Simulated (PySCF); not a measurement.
**HCl: a changed input and its effect**

System: HCl.
Method of run A: RKS PBE-D4/def2-TZVPP, density fitting (PySCF 2.14.0).

The geometry comes from this level: PBE0-D4/def2-TZVP. Text and figures count atoms from 1; the logs count them from 0 in places.

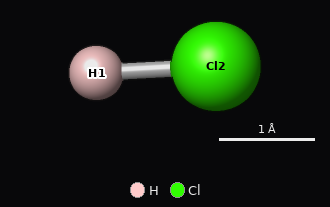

The input geometry (ball-and-stick view, seen at a tilt; atoms are numbered from 1 in the order of the input). Bond lengths as drawn: Cl–H 1.28 Å.

### Input file, run A
```python
import json, numpy as np
from pyscf import gto, scf, dft, mp, cc
EV, BOHR = 27.211386245988, 0.529177210903
mol = gto.M(atom="""
H 2.103320 0.638724 -0.606926
Cl 2.032096 0.745291 -1.879365
""", basis="def2-tzvpp", charge=0, spin=0, max_memory=8670, verbose=0)
def mean_field(mol, dm=None):
    mf = dft.RKS(mol, xc="pbe").density_fit()
    mf.conv_tol = 1e-9; mf.grids.level = 4
    mf.kernel(dm0=dm)
    if not mf.converged: mf = mf.newton().run(mf.mo_coeff, mf.mo_occ)
    assert mf.converged
    return mf
def d4(mol):
    from pyscf.dispersion.dftd4 import DFTD4Dispersion
    real = gto.M(atom=[(mol.atom_pure_symbol(i), mol.atom_coord(i)) for i in range(2)], unit='B', charge=mol.charge, spin=None, basis='def2-svp', verbose=0)
    r = DFTD4Dispersion(real, xc="pbe", atm=True).get_dispersion(grad=True); return r["energy"], r["gradient"]
def energy_and_gradient(mol, dm=None):
    mf = mean_field(mol, dm); e, g = d4(mol)
    return mf, (mf.e_tot + e) * EV, (mf.nuc_grad_method().kernel()[:2] + g) * EV / BOHR
out = {}
mf = mean_field(mol); e = d4(mol)[0]
out.update(energy=(mf.e_tot + e) * EV, converged=True, dispersion=e * EV)
out['s2'] = mf.spin_square()[0]; out['nelec'] = mol.nelec
print(f"Total energy {out['energy']:.6f} eV, <S^2> {out['s2']:.4f}")
json.dump(out, open("out.json", "w"), default=float)
```

Command:
```bash
OMP_NUM_THREADS=4 python run.py
```

Hardware: 4 threads of Arm Neoverse V2, 23 GiB of memory available, shared host.

### Output (run A)
```
Total energy -12534.317820 eV, <S^2> 0.0000
```

The input of run B differs as follows (lines with − go, lines with + come):
```diff
-    mf = dft.RKS(mol, xc="pbe").density_fit()
+    mf = dft.RKS(mol, xc="pbe0").density_fit()
-    r = DFTD4Dispersion(real, xc="pbe", atm=True).get_dispersion(grad=True); return r["energy"], r["gradient"]
+    r = DFTD4Dispersion(real, xc="pbe0", atm=True).get_dispersion(grad=True); return r["energy"], r["gradient"]
```

What does this change do to the results?

The total energies belong to different models, so their difference says nothing on which is more stable or more accurate. The functional changes from PBE to PBE0.

### Output (run B)
```
Total energy -12535.350929 eV, <S^2> 0.0000
```

### The two runs side by side

```tsv
quantity	run A	run B
outcome	converged	converged
total energy (hartree)	−460.627684	−460.665650
basis functions	56	56
wall time (shared host)	1 s	1 s
```
